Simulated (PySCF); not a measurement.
# C₂H₈N₂OSi: NMR shielding calculation

C₂H₈N₂OSi, SMILES N[SiH](N)CC=O, computed with GIAO WP04/pcSseg-1 NMR shielding, non-relativistic, gas phase (PySCF 2.14.0).

The geometry comes from this level: PBE0-D3(BJ)/def2-SVP. Figures and captions count atoms from 1; the log counts them from 0 in places.

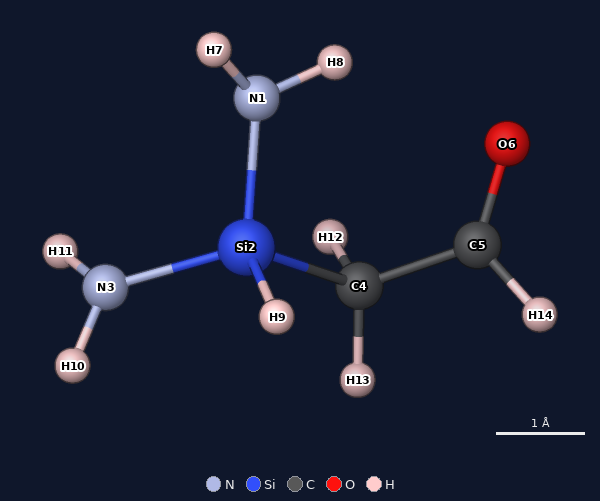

*The structure (ball-and-stick view, seen at a tilt; atoms are numbered from 1 in the order of the input).*

Bond lengths as drawn: C–C 1.48 Å, C–H 1.10 to 1.12 Å, C–O 1.21 Å, C–Si 1.92 Å, H–N 1.01 to 1.02 Å, H–Si 1.50 Å and N–Si 1.72 Å.

**The input**
```
{"job": {"kind": "nmr", "xc": "WP04", "basis": "pcSseg-1", "pop": false}, "charge": 0, "multiplicity": 1}
N     -0.701087     1.481282    -0.600710
Si    -0.668690     0.049329     0.344082
N     -2.096514    -0.861509     0.065947
C      0.960117    -0.768359    -0.245685
C      2.122494     0.117102     0.018507
O      2.354425     1.137265    -0.588309
H     -1.396676     2.204232    -0.462974
H      0.195786     1.854383    -0.904644
H     -0.591760     0.163226     1.837516
H     -2.463313    -1.506058     0.754095
H     -2.427482    -1.064600    -0.869317
H      0.826932    -0.883204    -1.334521
H      1.077288    -1.755275     0.224740
H      2.784157    -0.186101     0.871663
```

The first line tells a small driver script what to run in PySCF; the rest is the geometry in Å.

Run as:
```bash
OMP_NUM_THREADS=1 python <driver script> task.json out
```

**Log**
```
coarse grid: 11968 points
cycle   1  E = -564.0453728496  dE =  7.116e-01  |g| = 1.372e+00  |ddm| = 3.355e+00
cycle   2  E = -562.7427755014  dE =  1.303e+00  |g| = 2.758e+00  |ddm| = 4.102e+00
cycle   3  E = -564.3420910880  dE = -1.599e+00  |g| = 5.430e-01  |ddm| = 3.639e+00
cycle   4  E = -564.3996428734  dE = -5.755e-02  |g| = 1.905e-01  |ddm| = 4.806e-01
cycle   5  E = -564.4062186970  dE = -6.576e-03  |g| = 4.389e-02  |ddm| = 1.534e-01
cycle   6  E = -564.4066505821  dE = -4.319e-04  |g| = 1.565e-02  |ddm| = 4.930e-02
cycle   7  E = -564.4067038357  dE = -5.325e-05  |g| = 3.547e-03  |ddm| = 1.387e-02
cycle   8  E = -564.4067063840  dE = -2.548e-06  |g| = 9.471e-04  |ddm| = 3.250e-03
final grid: 110512 points
cycle   9  E = -564.4621090266  dE = -3.066e-05  |g| = 1.070e-02  |ddm| = 2.485e-02
cycle  10  E = -564.4620507072  dE =  5.832e-05  |g| = 2.035e-02  |ddm| = 1.970e-02
cycle  11  E = -564.4621298142  dE = -7.911e-05  |g| = 3.620e-03  |ddm| = 1.369e-02
cycle  12  E = -564.4621322475  dE = -2.433e-06  |g| = 4.006e-04  |ddm| = 2.634e-03
cycle  13  E = -564.4621322740  dE = -2.643e-08  |g| = 1.618e-04  |ddm| = 4.503e-04
cycle  14  E = -564.4621322799  dE = -5.956e-09  |g| = 3.347e-05  |ddm| = 1.502e-04
cycle  15  E = -564.4621322801  dE = -2.290e-10  |g| = 1.060e-05  |ddm| = 3.442e-05
```

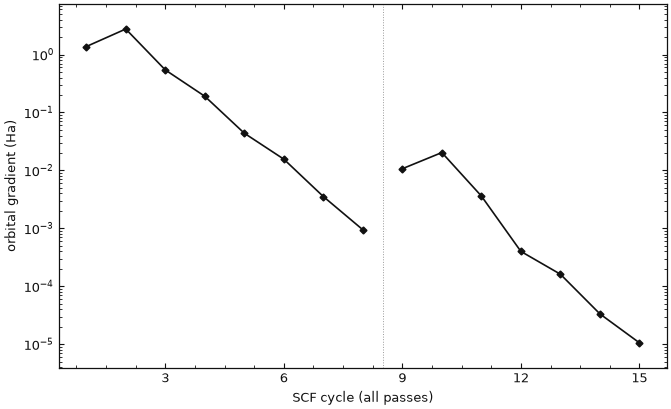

*Convergence of the self-consistent field: orbital gradient against the SCF cycle. The dotted line marks the change from a coarse to the final integration grid.*

The first 8 cycles use a coarse grid, the final grid takes over at cycle 9, and the field converges after 15 cycles in all.

```
converged SCF energy = -564.4621322801

GIAO shielding tensors (ppm)
atom      isotropic    diamagn.    paramagn.     s11        s22        s33       span
  0 N      232.370     322.631     -90.262    208.492    236.416    252.201     43.709
  1 Si     382.512     882.767    -500.255    341.507    370.791    435.238     93.731
  2 N      230.356     320.533     -90.177    194.299    245.438    251.331     57.033
  3 C      131.158     261.594    -130.436     93.665    135.976    163.832     70.166
  4 C      -32.966     250.192    -283.158   -134.184    -52.466     87.751    221.934
  5 O     -317.146     403.356    -720.502   -876.728   -421.175    346.465   1223.193
  6 H       31.140      30.883       0.257     24.178     27.161     42.082     17.903
  7 H       29.649      33.581      -3.933     20.815     27.460     40.671     19.856
  8 H       27.351      31.293      -3.942     24.487     25.193     32.374      7.886
  9 H       31.091      30.661       0.430     24.503     26.992     41.778     17.275
 10 H       31.075      31.376      -0.302     24.278     27.932     41.014     16.736
 11 H       29.485      33.560      -4.076     27.417     28.062     32.975      5.558
 12 H       29.519      32.799      -3.280     27.440     28.433     32.683      5.243
 13 H       22.071      27.979      -5.908     19.866     20.883     25.464      5.598
```

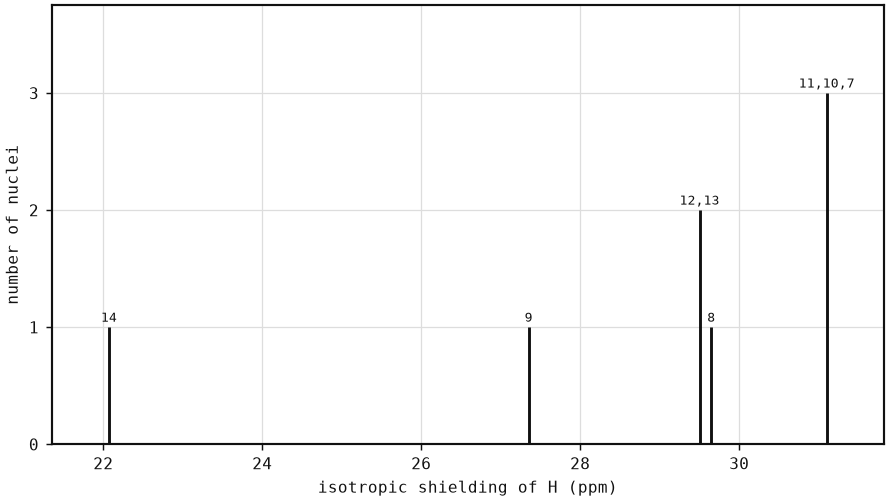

*Isotropic shieldings of the hydrogen nuclei in this fixed geometry, labelled by atom number; shielding grows to the right, so chemical shift grows to the left.*

The least shielded is H14 (22.1 ppm), the most shielded H7 (31.1 ppm).

**Key numbers**

| quantity | value |
| --- | --- |
| outcome | converged |
| total energy | −564.462132 hartree |
| HOMO | −8.23 eV |
| LUMO | −2.89 eV |
| dipole moment | 3.07 D |
| isotropic shielding, N | 230.4 to 232.4 ppm |
| isotropic shielding, Si | 382.5 ppm |
| isotropic shielding, C | −33.0 to 131.2 ppm |
| isotropic shielding, O | −317.1 ppm |
| isotropic shielding, H | 22.1 to 31.1 ppm |
| hardware | 1 CPU thread, shared host |
| wall time | 14 s |
| peak memory | 0.8 GiB |

Hardware used: one thread of Arm Neoverse V1. The machine was shared with other jobs.
